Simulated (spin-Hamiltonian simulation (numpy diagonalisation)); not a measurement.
# A silicon-centred radical: a simulated EPR spectrum

The curve is the simulated first-derivative EPR signal of a silicon-centred radical in a powder at 9.8 GHz. The parameters are chosen ones, not those of a real sample.

| parameter | value |
| --- | --- |
| electron spin S | 1/2 |
| g along x, y, z | 2.0007, 2.0007, 2.0011 |
| A(²⁹Si) along x, y, z (MHz) | −578, −578, −770 |
| isotopes | natural (4.7 % ²⁹Si) |
| neighbouring atoms | 4 × Na, 87.1 MHz (isotropic) and a dipolar part of 4.10 MHz to ²³Na |
| microwave frequency (GHz) | 9.8 |
| line width, peak to peak (mT) | 3 |

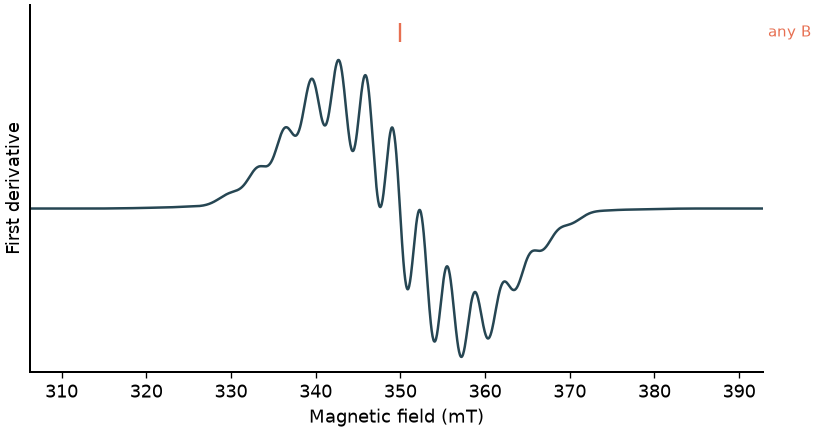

The mark above the curve shows the computed position, which hardly depends on the direction of the field, hyperfine splitting left out, without the splitting by neighbouring nuclei. Only 4.7 % of Si atoms are ²⁹Si, so its hyperfine splitting of 21 to 27 mT shows in weak satellites beside a strong signal from atoms without a nuclear spin.
